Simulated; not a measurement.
## Electronic structure of H5NSSi···PH3 in real space

```xyz
12

Si   -0.4406   -0.8904    0.3141
S     0.4757    0.2678    1.9281
H    -1.5285    0.0306   -0.1501
H     0.6046   -1.1589   -0.7275
N    -1.1655   -2.4246    0.6918
H     0.9456    1.9509   -0.5484
P     0.6461    2.1370   -1.9477
H     1.5901   -0.5124    2.0074
H    -1.9583   -2.4430    1.3403
H    -0.5513   -3.2238    0.8736
H     1.7045    3.1013   -2.1161
H    -0.3225    3.1657   -1.6652
```

Level of theory: RKS PBE-D4/def2-SVP.

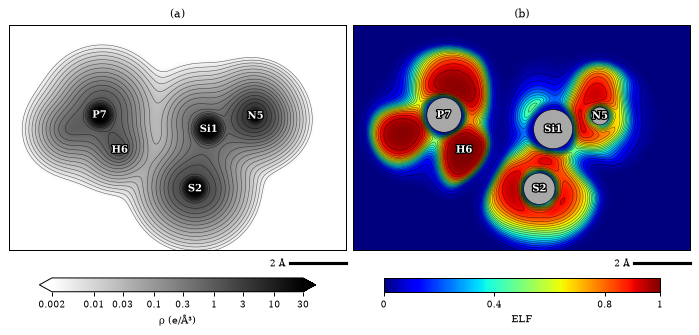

Figure 1. (a) electron density; (b) electron localisation function on the plane of atoms S2, Si1 and N5. Grey discs cover the atomic cores in the ELF map.

**Interpret the plot.**

Atoms in the plane: Si, S, N, H and P.
Si1···P7 (3.93 Å): the density falls to about 0.03 e/Å³ on the way; the ELF dips to about 0 between them (a non-bonded, intermolecular contact).
Si–N (1.74 Å): ρ at the midpoint is about 1.1 e/Å³; the ELF peaks at about 0.90 between the atoms; a polar covalent bond.
Si–S (2.19 Å): ρ at the midpoint is about 0.75 e/Å³, with its minimum of 0.59 e/Å³ about 0.8 Å from Si; the ELF peaks at about 0.90 between the atoms: localised, covalent bonding.
P–H (1.44 Å): the density is about 1 e/Å³ at the midpoint; the ELF climbs to about 1 towards the hydrogen, as it does in any bond to H.
The ELF also peaks beside S2, N5 and P7, away from the bonds: lone-pair regions.

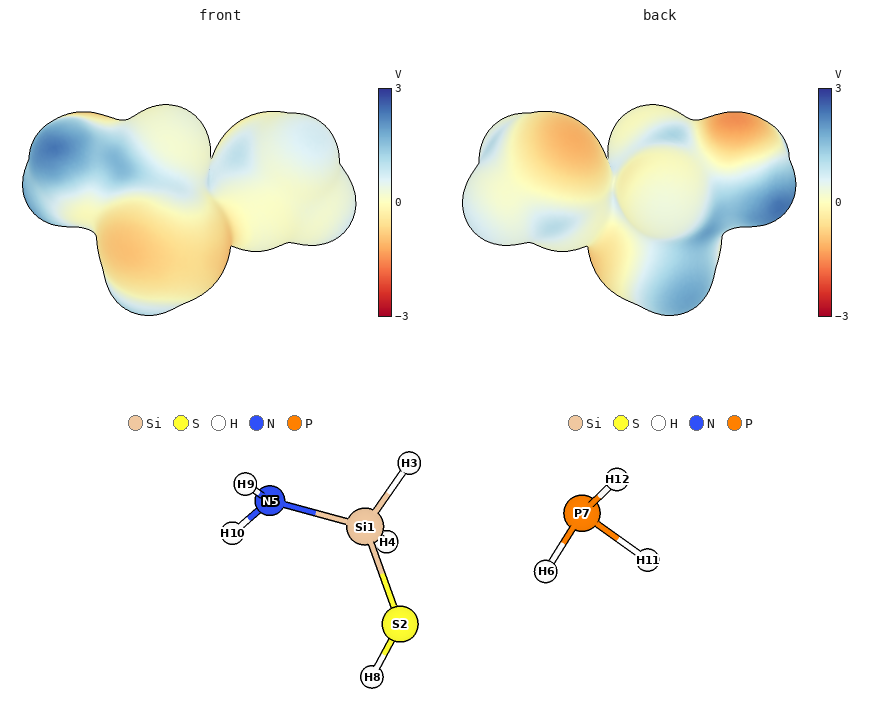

Figure 2. The molecular electrostatic potential painted on the density surface at 0.004 e/bohr³, seen from the front and from behind; red is negative and blue positive. The bare structure is drawn below in the same view.

**Where is the surface potential most negative and most positive?**

The most negative region (about −1.4 V) lies over N5, the most positive (about +2.3 V) over H9 and H10. N5 is a likely acceptor of a hydrogen bond.

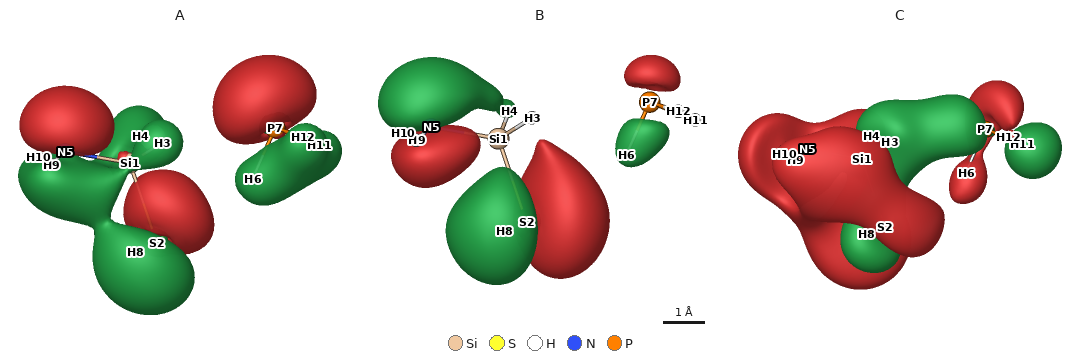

Figure 3. Three frontier orbitals at ±0.06 Å⁻³ᐟ² (green and red are the two phases), in no order.

**Which picture is the HOMO−1, the HOMO and the LUMO?**

A is the HOMO−1 (−6.22 eV). Its weight (Hirshfeld) is mainly on N5 (about 30 %), S2 (about 30 %) and P7 (about 20 %); largely a combination of lone pairs on N5, S2 and P7. B is the HOMO (−5.77 eV). Its weight (Hirshfeld) is mainly on S2 (about 55 %) and N5 (about 30 %); largely a combination of lone pairs on S2 and N5. C is the LUMO (−0.21 eV). By Hirshfeld shares it lies mainly on Si1 (about 20 %), S2 (about 20 %), H8 (about 20 %), P7 (about 10 %), N5 (about 5 %) and H10 (about 5 %).

**What is the HOMO–LUMO gap?**

5.56 eV between the orbital energies.

Cost: the PBE-D4/def2-SVP relaxation behind this (12 atoms in its input) took 11 s on 2 threads of AMD EPYC 9B14 (Zen 4), with a peak memory of 0.17 GiB. Launch command: `dft run input.yaml --threads 2 --pin off --max-ram 3072MiB --backend cpu --events-out ev --progress --plain --runs-dir out`. The host was shared with other jobs. The program was a development build.
